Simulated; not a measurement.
# Bi2Se3 quintuple layer bilayer (AB) in a perpendicular field

What dipole does a perpendicular field induce in the Bi2Se3 quintuple layer bilayer (AB), and does the gap follow? A positive field points along +c.

Calculated with an electronic-structure code; plane-wave DFT, PBEsol-D3(BJ), built-in PAW.

### Step 1. Starting point

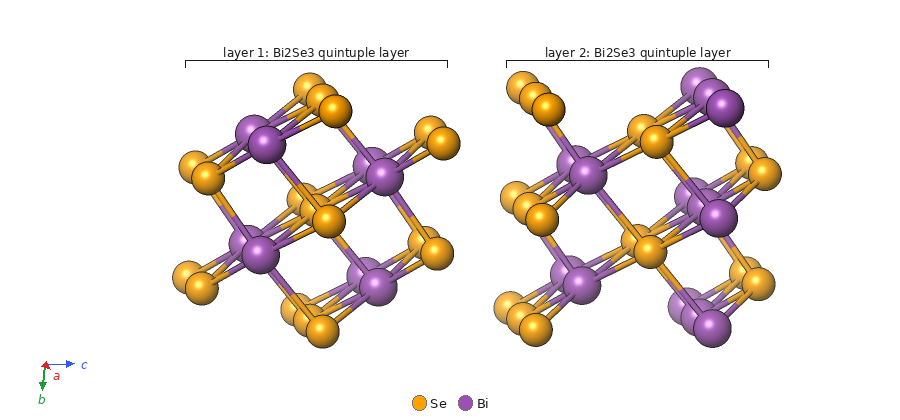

Start, viewed from the side, with the c axis across the page; selenium orange, bismuth purple. 2×2×1 cells are drawn. Bonds to atoms that aren't drawn are left out. Some periodic images of atoms are drawn too.

The cell holds 10 atoms: 6 Se and 4 Bi. Its edges and angles: a = 4.190 Å, b = 4.190 Å, c = 66.000 Å, α = 90.0°, β = 90.0°, γ = 120.0°. Regions: layer 1: Bi2Se3 quintuple layer, 5 atoms (3 Se and 2 Bi); layer 2: Bi2Se3 quintuple layer, 5 atoms (3 Se and 2 Bi). Vacuum lies along c.

### Step 2. Relaxation

The starting cell is a guess, so the in-plane lattice and the atoms are relaxed first, with the slab cut off from its images along the normal.

File input.yaml:

```yaml
crystal:
  lattice:
    - [4.19, 0.0, 0.0]
    - [-2.095, 3.6286464419, 0.0]
    - [0.0, 0.0, 65.9999999972]
  atoms:
    - { symbol: Se, position: [0.3333333333, 0.6666666667, 0.3674242424] }
    - { symbol: Bi, position: [0.6666666667, 0.3333333333, 0.3924242424] }
    - { symbol: Se, position: [0.0, 0.0, 0.421969697] }
    - { symbol: Bi, position: [0.3333333333, 0.6666666667, 0.4515151515] }
    - { symbol: Se, position: [0.6666666667, 0.3333333333, 0.4765151515] }
    - { symbol: Se, position: [0.0, 0.0, 0.5234848485] }
    - { symbol: Bi, position: [0.3333333333, 0.6666666667, 0.5484848485] }
    - { symbol: Se, position: [0.6666666667, 0.3333333333, 0.578030303] }
    - { symbol: Bi, position: [0.0, 0.0, 0.6075757576] }
    - { symbol: Se, position: [0.3333333333, 0.6666666667, 0.6325757576] }
  periodic: [true, true, false]
kpoints:
  mp_grid: { grid: [12, 12, 1] }
hamiltonian:
  xc: pbesol
  dispersion: d3bj
scf:
  occupations: { method: fermi_dirac, width: 0.05 }
  convergence: { dr2_threshold: 1.0e-09 }
relax:
  f_tol: 0.004
  max_steps: 90
  cell: {}
output:
  write_potential: true
  write_density: true
  volumetric_format: npy
```

On the command line:

```console
dft run input.yaml --threads 4 --pin off --max-ram 12288MiB --backend cpu --events-out ev --progress --plain --runs-dir out
```

Numbers of over 12 decimals in the logs are rounded to 6 here.

What it wrote:

```text
Warning: relax.cell: scf.convergence.dr2_threshold = 1e-9 eV is looser than the 1.32231404935e-10 eV advised for a relaxation that steers and ends on the stress (1e-10 eV for each atom of the cell: 10, times the square of relax.cell.stress_2d_tol = 0.05 N/m over 27.5 Å (the atoms' height at the walk's start and 5 Å past either face), 1.818e-2 GPa, over a crystal's default 0.05). What an SCF threshold leaves in a stress goes as its square root, and in the free energy as the threshold itself, and one threshold admits the most on a small cell: [figures from the program's tests cut] Set scf.convergence.dr2_threshold to 1.32231404935e-10 eV or tighter. [rest of the remark cut]
Engine: dft, x86_64-unknown-linux-gnu
Pseudopotentials: kind: paw
Pseudopotential: Se, paw, valence charge 16, recommended cutoff 420 eV (normal), Se.paw
Pseudopotential: Bi, paw, valence charge 15, recommended cutoff 420 eV (normal), Bi.paw
Functional definition: PBEsol
  exchange = pbesol_x
  correlation = pbesol_c
Crystal: 10 atoms, lattice volume = 1003.466 Å³
Basis set: ecut = 420 eV, 19295 PW (Γ), exchange–correlation on 60×60×900 points (8 copies of the dense FFT grid, shifted against one another)
Bands: 94, of which v1, the nominal top of the filled ones, is band 78 counted from 1 (77 counted from 0)
Symmetry: 12 space group operations
Space group: P-3m1 (ITA 164), of the structure as read, at distance tolerance 1.0e-4 Å
k-points: 19 of 144
Non-local potential: Se, projectors of the file, l = 0: 2, l = 1: 2, l = 2: 3, l = 3: 1
Non-local potential: Bi, projectors of the file, l = 0: 2, l = 1: 2, l = 2: 2, l = 3: 2
PAW form: soft (Blöchl's): semilocal exchange-correlation on the pseudo side does not see the compensation charge
PAW frozen core: Se, regenerated for the run's functional, and the local potential with it (the file was generated under x = pbe(κ = 0.804, μ = 0.219515), c = pbe(β = 0.066725))
PAW frozen core: Bi, regenerated for the run's functional, and the local potential with it (the file was generated under x = pbe(κ = 0.804, μ = 0.219515), c = pbe(β = 0.066725))
PAW one-centre angular grid: Se, 590 points (default); XC on 64 Gauss nodes
PAW one-centre angular grid: Bi, 590 points (default); XC on 64 Gauss nodes
Initial density: superposition of atomic densities (neutral atoms: chi_scale 0, normalization atom), corrected by the library's trained network
Initial wavefunctions: pseudopotential atomic-orbital guess
Functional: x = pbesol(κ = 0.804, μ = 0.123457), c = pbesol(β = 0.046)
SCF iter   1: F=—  HF=-81519.689476 eV  |F-HF|=—  |Δ(HF+E_count)|=         —  Δρ=1.64e-3  dr2=9.64e-2  ethr=1.77e-3  ⟨swp⟩=14.8  Hψ=10007  notcnv=0  defer=43
preconditioner: auto → Resta (q_TF=auto, 2.001 Å⁻¹)  ε∞=2.0  [insulator: Δε(μ)=0.699 eV  Ē_g=8.968 eV  σ=0.050 eV  W_gap=1.00  n_scr=168 (ndim 8)  ℏωp=8.8 eV  f_vac=0.687  D(μ)=0.00/eV (n_scr^D=0)  ε∞_Penn≈2.0  vacuum switching on, ρ_ref=5.8e-3 e/Å³]
SCF iter   2: F=—  HF=-81519.695244 eV  |F-HF|=—  |Δ(HF+E_count)|=   5.77e-3  Δρ=1.54e-3  dr2=3.61e-1  ethr=6.18e-5  ⟨swp⟩=3.4  Hψ=3562  notcnv=0  defer=174
SCF iter   3: F=—  HF=-81519.690725 eV  |F-HF|=—  |Δ(HF+E_count)|=   4.52e-3  Δρ=1.19e-3  dr2=3.57e-1  ethr=6.18e-5  ⟨swp⟩=2.7  Hψ=2135  notcnv=0  defer=174
SCF iter   4: F=—  HF=-81519.676506 eV  |F-HF|=—  |Δ(HF+E_count)|=   1.42e-2  Δρ=6.15e-4  dr2=6.56e-2  ethr=6.18e-5  ⟨swp⟩=2.4  Hψ=2013  notcnv=0  defer=172
SCF iter   5: F=—  HF=-81519.672972 eV  |F-HF|=—  |Δ(HF+E_count)|=   3.53e-3  Δρ=2.34e-4  dr2=3.61e-3  ethr=4.20e-5  ⟨swp⟩=1.9  Hψ=1853  notcnv=0  defer=172
SCF iter   6: F=—  HF=-81519.672937 eV  |F-HF|=—  |Δ(HF+E_count)|=   3.52e-5  Δρ=5.56e-5  dr2=5.36e-5  ethr=2.31e-6  ⟨swp⟩=2.2  Hψ=2211  notcnv=0  defer=172
SCF iter   7: F=—  HF=-81519.672959 eV  |F-HF|=—  |Δ(HF+E_count)|=   2.21e-5  Δρ=1.86e-5  dr2=9.48e-6  ethr=3.44e-8  ⟨swp⟩=3.1  Hψ=3021  notcnv=0  defer=172
SCF iter   8: F=—  HF=-81519.672506 eV  |F-HF|=—  |Δ(HF+E_count)|=   4.53e-4  Δρ=8.29e-6  dr2=2.27e-6  ethr=6.08e-9  ⟨swp⟩=3.0  Hψ=3165  notcnv=0  defer=172
SCF iter   9: F=—  HF=-81519.672506 eV  |F-HF|=—  |Δ(HF+E_count)|=   9.92e-9  Δρ=3.41e-6  dr2=1.52e-7  ethr=1.46e-9  ⟨swp⟩=2.9  Hψ=2320  notcnv=0  defer=172
SCF iter  10: F=—  HF=-81519.672506 eV  |F-HF|=—  |Δ(HF+E_count)|=   2.32e-7  Δρ=1.13e-6  dr2=3.17e-8  ethr=9.77e-11  ⟨swp⟩=2.9  Hψ=3556  notcnv=0  defer=172
SCF iter  11: F=—  HF=-81519.672506 eV  |F-HF|=—  |Δ(HF+E_count)|=   2.23e-8  Δρ=2.57e-7  dr2=1.49e-9  ethr=2.03e-11  ⟨swp⟩=3.3  Hψ=2745  notcnv=0  defer=172
SCF iter  12: F=-81519.672506 eV  HF=-81519.672506 eV  |F-HF|=6.11e-10  |Δ(HF+E_count)|=   6.30e-9  Δρ=9.64e-8  dr2=3.47e-10  ethr=1.00e-12  ⟨swp⟩=11.0  Hψ=12421  notcnv=0
SCF 1 converged in 12 iterations: F = -81519.672506 eV  dr2 = 3.47e-10
  greatest PAW one-centre occupation: 1.000 electrons in one spin orbital (limit 2), on the Se atom at site 5 (counted from 0), in its partial waves of l = 2
relax step   1: F+E_penalty+E_count = -81519.67250621 eV  Δ(F+E_penalty+E_count) = +0.000e0 eV  max|allowed force component| = 8.855e-1 eV/Å  Δτ_max = 0.0000 Å  P = -10.493 N/m  Ω = 1003.466 Å³  fix = [c, alpha, beta]  reactions: c -0.000 N/m  (12 SCF iters, accepted)
Crystal: 10 atoms, lattice volume = 955.895 Å³
Basis set: ecut = 420 eV, 18581 PW (Γ), exchange–correlation on 60×60×900 points (8 copies of the dense FFT grid, shifted against one another)
Initial density: handed on by an earlier stage of this run
Initial wavefunctions: those handed on with the density
iter 1 solved again at ethr=1.18e-4 eV; its pass at ethr=3.10e-3 eV (dr2=1.84e-1 eV) is discarded
SCF iter   1: F=—  HF=-81520.104136 eV  |F-HF|=—  |Δ(HF+E_count)|=         —  Δρ=2.39e-3  dr2=1.85e-1  ethr=1.18e-4  ⟨swp⟩=5.4  Hψ=9502  notcnv=0  defer=3
preconditioner: auto → Resta (q_TF=auto, 2.017 Å⁻¹)  ε∞=1.9  [insulator: Δε(μ)=0.700 eV  Ē_g=9.426 eV  σ=0.050 eV  W_gap=1.00  n_scr=168 (ndim 8)  ℏωp=9.0 eV  f_vac=0.692  D(μ)=0.00/eV (n_scr^D=0)  ε∞_Penn≈1.9  vacuum switching on, ρ_ref=6.4e-3 e/Å³]
SCF iter   2: F=—  HF=-81520.105332 eV  |F-HF|=—  |Δ(HF+E_count)|=   1.20e-3  Δρ=2.10e-3  dr2=2.52e-1  ethr=1.18e-4  ⟨swp⟩=5.5  Hψ=3145  notcnv=0  defer=10
SCF iter   3: F=—  HF=-81520.077024 eV  |F-HF|=—  |Δ(HF+E_count)|=   2.83e-2  Δρ=9.88e-4  dr2=1.59e-2  ethr=1.18e-4  ⟨swp⟩=3.8  Hψ=2516  notcnv=0  defer=33
SCF iter   4: F=—  HF=-81520.081810 eV  |F-HF|=—  |Δ(HF+E_count)|=   4.79e-3  Δρ=6.66e-4  dr2=1.05e-1  ethr=1.02e-5  ⟨swp⟩=2.8  Hψ=2753  notcnv=0  defer=120
[...]
relax step   4: F+E_penalty+E_count = -81520.28910423 eV  Δ(F+E_penalty+E_count) = -7.031e-2 eV  max|allowed force component| = 8.565e-2 eV/Å  Δτ_max = 0.1954 Å  P = +0.383 N/m  Ω = 928.914 Å³  energy of the carried Pulay correction = +2.949e-3 eV  fix = [c, alpha, beta]  reactions: c +0.000 N/m  (14 SCF iters, accepted)
[...]
relax step   5: F+E_penalty+E_count = -81520.32387483 eV  Δ(F+E_penalty+E_count) = -3.477e-2 eV  max|allowed force component| = 6.447e-2 eV/Å  Δτ_max = 0.1948 Å  P = +0.287 N/m  Ω = 938.671 Å³  energy of the carried Pulay correction = +2.550e-3 eV  fix = [c, alpha, beta]  reactions: c +0.000 N/m  (14 SCF iters, accepted)
[...]
relax step   6: F+E_penalty+E_count = -81520.32660924 eV  Δ(F+E_penalty+E_count) = -2.734e-3 eV  max|allowed force component| = 2.398e-2 eV/Å  Δτ_max = 0.0636 Å  P = -0.074 N/m  Ω = 947.779 Å³  energy of the carried Pulay correction = +2.182e-3 eV  fix = [c, alpha, beta]  reactions: c -0.000 N/m  (10 SCF iters, accepted)
[...]
relax step   7: F+E_penalty+E_count = -81520.32720453 eV  Δ(F+E_penalty+E_count) = -5.953e-4 eV  max|allowed force component| = 1.664e-3 eV/Å  Δτ_max = 0.0109 Å  P = -0.006 N/m  Ω = 946.222 Å³  energy of the carried Pulay correction = +2.244e-3 eV  fix = [c, alpha, beta]  reactions: c -0.000 N/m  (9 SCF iters, accepted)
Initial wavefunctions: pseudopotential atomic-orbital guess (no wavefunctions were taken with the density)
iter 1 solved again at ethr=3.02e-7 eV; its pass at ethr=3.10e-3 eV (dr2=4.71e-4 eV) is discarded
SCF iter   1: F=—  HF=-81520.324684 eV  |F-HF|=—  |Δ(HF+E_count)|=         —  Δρ=3.23e-5  dr2=1.83e-6  ethr=3.02e-7  ⟨swp⟩=7.1  Hψ=18074  notcnv=0
preconditioner: auto → Resta (q_TF=auto, 2.020 Å⁻¹)  ε∞=1.9  [insulator: Δε(μ)=0.478 eV  Ē_g=9.449 eV  σ=0.050 eV  W_gap=0.98  n_scr=156 (ndim 8)  ℏωp=9.0 eV  f_vac=0.704  D(μ)=0.01/eV (n_scr^D=0)  ε∞_Penn≈1.9  vacuum switching on, ρ_ref=6.5e-3 e/Å³]
SCF iter   2: F=—  HF=-81520.324792 eV  |F-HF|=—  |Δ(HF+E_count)|=   1.08e-4  Δρ=1.60e-5  dr2=4.58e-7  ethr=1.17e-9  ⟨swp⟩=4.3  Hψ=4679  notcnv=0  defer=1
SCF iter   3: F=—  HF=-81520.324792 eV  |F-HF|=—  |Δ(HF+E_count)|=   3.62e-7  Δρ=4.16e-6  dr2=1.43e-7  ethr=2.94e-10  ⟨swp⟩=3.1  Hψ=3002  notcnv=0  defer=1
SCF iter   4: F=—  HF=-81520.324792 eV  |F-HF|=—  |Δ(HF+E_count)|=   3.38e-8  Δρ=2.23e-6  dr2=3.20e-7  ethr=9.17e-11  ⟨swp⟩=3.4  Hψ=3603  notcnv=0  defer=1
SCF iter   5: F=—  HF=-81520.324792 eV  |F-HF|=—  |Δ(HF+E_count)|=   1.72e-8  Δρ=1.12e-6  dr2=9.45e-8  ethr=9.17e-11  ⟨swp⟩=1.7  Hψ=1894  notcnv=0  defer=1
SCF iter   6: F=—  HF=-81520.324792 eV  |F-HF|=—  |Δ(HF+E_count)|=   6.05e-9  Δρ=4.81e-7  dr2=1.37e-9  ethr=6.06e-11  ⟨swp⟩=2.0  Hψ=2144  notcnv=0  defer=1
SCF iter   7: F=-81520.324792 eV  HF=-81520.324792 eV  |F-HF|=7.28e-10  |Δ(HF+E_count)|=  7.13e-10  Δρ=2.02e-7  dr2=2.26e-10  ethr=1.00e-12  ⟨swp⟩=18.8  Hψ=14746  notcnv=0
SCF 8 converged in 7 iterations: F = -81520.324792 eV  dr2 = 2.26e-10
relax step   8: F+E_penalty+E_count = -81520.32479220 eV  Δ(F+E_penalty+E_count) = +2.412e-3 eV  max|allowed force component| = 1.832e-3 eV/Å  Δτ_max = 0.0000 Å  P = -0.003 N/m  Ω = 946.222 Å³  fix = [c, alpha, beta]  reactions: c -0.000 N/m  stress off target by 3.23e-3 N/m on what of the cell is left free  SCF on the basis re-selected at this cell (its energy is not comparable with the rows above)  (7 SCF iters)
basis re-selected at this cell: Δ(F+E_penalty+E_count) = +2.412e-3 eV, ΔP = +0.003 N/m vs the last step (what re-selecting the basis moved, of the pressure what is left beyond the Pulay correction that the steps carried, after the strain that the cell walked since its last selection, with what the two solves' SCF thresholds leave and, on support functions, any second-order correction that the steps lacked; it is no m [...]
WARN: The output density's exchange-correlation potential varies sharply where the density is thin. Do not read a vacuum level from v_tot or v_xc, or from such a field of the output density. On a cell that repeats whose density bears no net charge and no dipole along the vacuum's axis use v_es (v_loc + v_h of the components); under efield.dipole_correction with no amplitude use v_es + v_field, which holds any externa [...]
SCF converged after 7 iterations
Free energy (F): -81520.324792 eV
Harris-Foulkes:  -81520.324792 eV  (|F-HF|=7.28e-10)
Internal energy: -81520.324661 eV  (E = F + TS)
E sigma→0 (E₀):  -81520.324727 eV
Entropy (-TS):   -0.000131 eV (-0.013 meV/atom)
Fermi energy:    -5.291105 eV
--- Per-component energies (eV) ---
  E_band       = -4938.991206
  E_kinetic    = 1920.524098
  E_local      = -1614963.085302  (includes V_loc(G=0)·N_el)
  E_nonlocal   = -1300.272894
  E_hartree    = 805207.209455
  E_xc         = -1225.653846
  E_vxc        = -1170.206024  (∫ρ·V_xc dr)
  E_paw        = -53242.755881  (= ΣΔE_a)
  E_vpaw       = 159.637807  (= ΣTr[D̂ρ^β])
  E_aug_tail   = -0.005420  (compensation charges beyond the density's cutoff)
  E_ewald      = 782080.768696
  E_disp       = -3.463279  (pairwise vdW)
  E_core_change = 6.409712  (= ΣΔE_core)
  E_smearing   = -0.000131  (= −TS)
  E_closure    = -0.000000  (closes the sum)
  Σ components = -81520.324792   (vs F -81520.324792, Δ=0.00e0)
--- Forces (eV/Å), atoms counted from 1 ---
  atom   1  Se    -0.00000000     0.00000000    -0.00151746
  atom   2  Bi     0.00000000    -0.00000000     0.00035593
  atom   3  Se     0.00000000    -0.00000000     0.00076911
  atom   4  Bi    -0.00000000     0.00000000    -0.00167197
  atom   5  Se     0.00000000    -0.00000000     0.00183202
  atom   6  Se    -0.00000000     0.00000000    -0.00183202
  atom   7  Bi     0.00000000    -0.00000000     0.00167197
  atom   8  Se    -0.00000000     0.00000000    -0.00076911
  atom   9  Bi    -0.00000000     0.00000000    -0.00035593
  atom  10  Se     0.00000000    -0.00000000     0.00151746
  max |Σ_I F_I| component: 4.63e-18 eV/Å
--- 2D stress c σ (N/m, compression-positive) ---
       -0.003226       0.000000       0.000000
       -0.000000      -0.003226       0.000000
        0.000000       0.000000      -0.000000
  P = ½ c Tr σ = -0.0032 N/m
--- Band table (eV; the first three rows and the last of 19) ---
  k-point 0: bands = [... 74 lower, -6.5739, -6.5237, -6.4139, -5.5573, -5.0797, -4.6294, -3.9055, -3.9055, ... 12 higher]
  k-point 1: bands = [... 74 lower, -6.5124, -6.1184, -5.9737, -5.6339, -4.6474, -4.4288, -4.0675, -3.7916, ... 12 higher]
  k-point 2: bands = [... 74 lower, -6.4959, -6.2194, -5.9892, -5.7358, -4.3608, -4.0306, -3.6028, -3.5536, ... 12 higher]
  k-point 18: bands = [... 74 lower, -6.7775, -6.3342, -6.3342, -6.0477, -3.7162, -3.7162, -3.0474, -2.7066, ... 12 higher]
  the weakly bound empty levels are not read free of the cell's end (no_gap_told)
--- Relaxed structure (7 steps of the walk, 7 accepted, 1 SCFs on fresh bases) ---
  F+E_penalty+E_count = -81520.32479220 eV   max|allowed force component| = 1.832e-3 eV/Å   (the final SCF, on the basis selected at the relaxed cell)
  cell:  # Å, volume = 946.2225 Å³
    - [4.068734, 0, 0]
    - [-2.034367, 3.523627, 0]
    - [0, 0, 65.9999999972]
  atoms:
    - { symbol: Se, position: [0.333333, 0.666667, 0.376931] }
    - { symbol: Bi, position: [0.666667, 0.333333, 0.400779] }
    - { symbol: Se, position: [-3.496599005263892e-17, -3.3306690725345342e-18, 0.429741] }
    - { symbol: Bi, position: [0.333333, 0.666667, 0.458589] }
    - { symbol: Se, position: [0.666667, 0.333333, 0.482586] }
    - { symbol: Se, position: [-1.882701059555073e-17, -3.3306690725345346e-18, 0.517414] }
    - { symbol: Bi, position: [0.333333, 0.666667, 0.541411] }
    - { symbol: Se, position: [0.666667, 0.333333, 0.570259] }
    - { symbol: Bi, position: [-1.616417780655295e-17, -3.330669072534531e-18, 0.599221] }
    - { symbol: Se, position: [0.333333, 0.666667, 0.623069] }
```

The job ended after 4.8 min (4 threads of Intel Xeon Platinum 8375C at 2.90GHz (Ice Lake), shared host; peak memory 3 GiB).

Relaxation path:

```tsv
step	energy less that of the first step (eV)	largest force component (eV/Å)	volume (Å³)
1	0.0000	0.8855	1003.47
2	-0.4032	0.5975	955.89
3	-0.5463	0.0717	935.52
4	-0.6166	0.0857	928.91
5	-0.6514	0.0645	938.67
6	-0.6541	0.0240	947.78
7	-0.6547	0.0017	946.22
8*	-0.6523	0.0018	946.22
```

Relaxation steps marked * repeat the geometry before them on a plane-wave basis chosen anew for their cell, so energy and pressure can jump there.

Forces are held to the 12 operations that the run works with; a distortion that breaks them can't arise in this run.

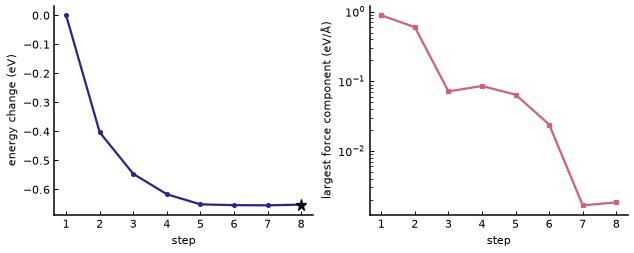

Energy and largest force along the relaxation. Stars mark steps on a basis chosen anew.

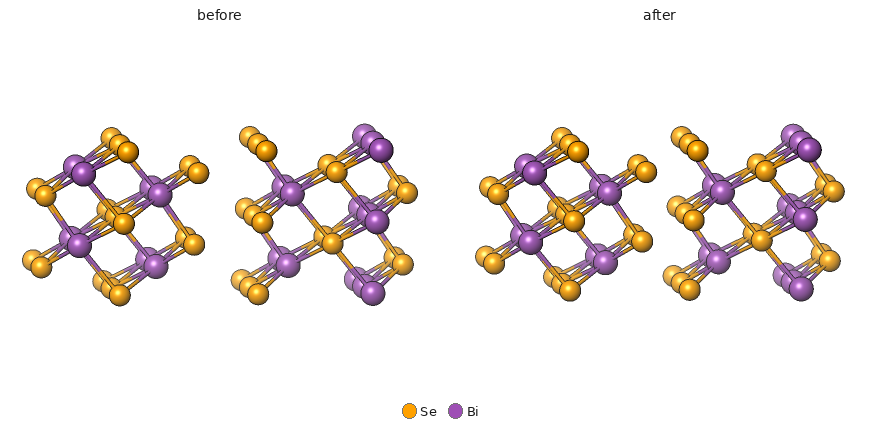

Before and after, at one scale. Bonds to atoms that aren't drawn are left out.

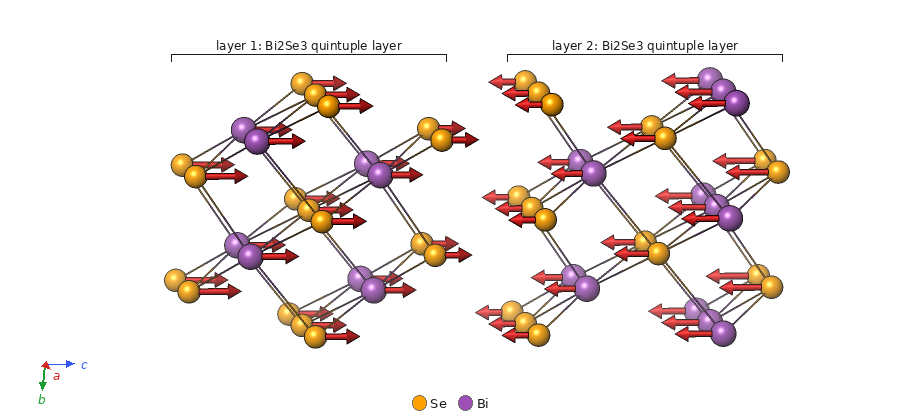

Displacements in the relaxation, exaggerated, measured against the changing cell; the longest in the cell stands for 0.63 Å. Bonds to atoms that aren't drawn are left out. 2×2×1 cells are drawn. Some periodic images of atoms are drawn too.

```tsv
cell as run	before	after	change
a (Å)	4.190	4.069	-2.9 %
b (Å)	4.190	4.069	-2.9 %
```

The atoms that moved most (Å, along periodic axes as changes of fractional coordinates times the final cell, across vacuum about the mean position):

```tsv
atom	dx	dy	dz	length
Se10	0.000	0.000	-0.627	0.627
Se1	0.000	0.000	0.627	0.627
Bi9	0.000	0.000	-0.551	0.551
Bi2	0.000	0.000	0.551	0.551
Se3	0.000	0.000	0.513	0.513
Se8	0.000	0.000	-0.513	0.513
Bi7	0.000	0.000	-0.467	0.467
Bi4	0.000	0.000	0.467	0.467
```

The relaxed structure:

```cif
data_structure
_symmetry_space_group_name_H-M 'P 1'
_symmetry_Int_Tables_number 1
_cell_length_a 4.0687
_cell_length_b 4.0687
_cell_length_c 66.0000
_cell_angle_alpha 90.000
_cell_angle_beta 90.000
_cell_angle_gamma 120.000
_cell_volume 946.22
loop_
_atom_site_label
_atom_site_type_symbol
_atom_site_fract_x
_atom_site_fract_y
_atom_site_fract_z
_atom_site_occupancy
Se1 Se 0.33333 0.66667 0.37693 1
Bi2 Bi 0.66667 0.33333 0.40078 1
Se3 Se 0.00000 0.00000 0.42974 1
Bi4 Bi 0.33333 0.66667 0.45859 1
Se5 Se 0.66667 0.33333 0.48259 1
Se6 Se 0.00000 0.00000 0.51741 1
Bi7 Bi 0.33333 0.66667 0.54141 1
Se8 Se 0.66667 0.33333 0.57026 1
Bi9 Bi 0.00000 0.00000 0.59922 1
Se10 Se 0.33333 0.66667 0.62307 1
```

Numbers from this step:

| Quantity | Value |
| --- | --- |
| energy at zero smearing | -81520.3247 eV |

The lattice constant a goes from 4.190 to 4.069 Å.

[end of part 1 of 3]

[Logs are printed without paths, hosts, clocks, repeated set-up lines and the standing remarks that a program may print on its own settings, such as how far it seeks lower states.]

[Hosts, paths, dates, database ids (printed as entryN), source tags and the programs' standing remarks are cut or masked in the printed files.]

[Maps of the electrostatic potential energy from the program leave out the sawtooth potential of an applied field or a dipole correction, so their vacuum need not be flat; planar profiles and work functions include it.]
